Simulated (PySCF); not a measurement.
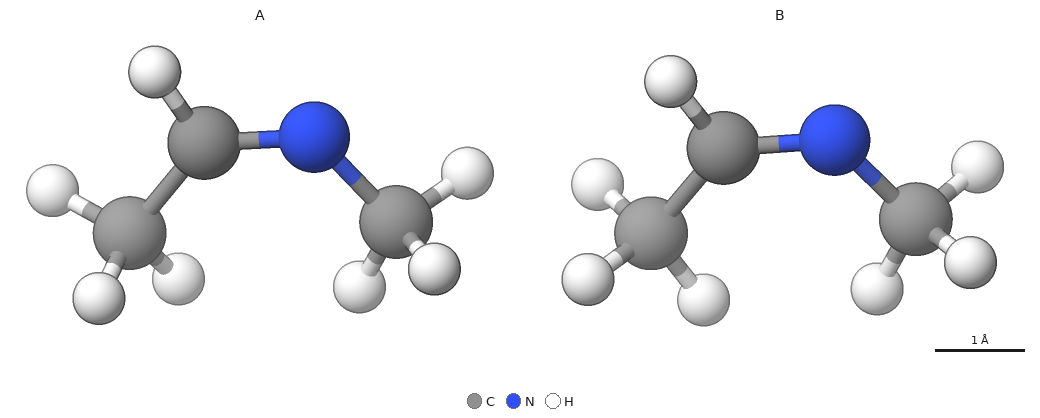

Two geometries of C$_{3}$H$_{7}$N, drawn at one scale. One is the start of a relaxation, the other its converged end. A ball-and-stick model, seen at a tilt.

These are results of PySCF 2.14.0, density-fitted response routines, PBE0-D3(BJ)/def2-SVP geometry optimisation, gas phase, not measurements. 

Question: Which one is relaxed?

Answer: Structure B is the relaxed one. The start comes from GFN2-xTB. The largest moves after the best rigid fit, 0.42 Å, are those of H atoms. Largest moves by element: H 0.42 Å, C 0.12 Å, N 0.10 Å. Among the contacts that change: C–N 1.254 → 1.267 Å, C–H 1.095 → 1.106 Å. Among other motions, groups turn about C–C by about 25°. After 12 geometry steps the energy has fallen by 0.049 eV. The largest force component goes from 0.84 to 0.015 eV/Å.

The PBE0-D3(BJ)/def2-SVP geometry optimisation behind this (11 atoms in its input) took 35 s of wall time on one thread (processor not recorded).
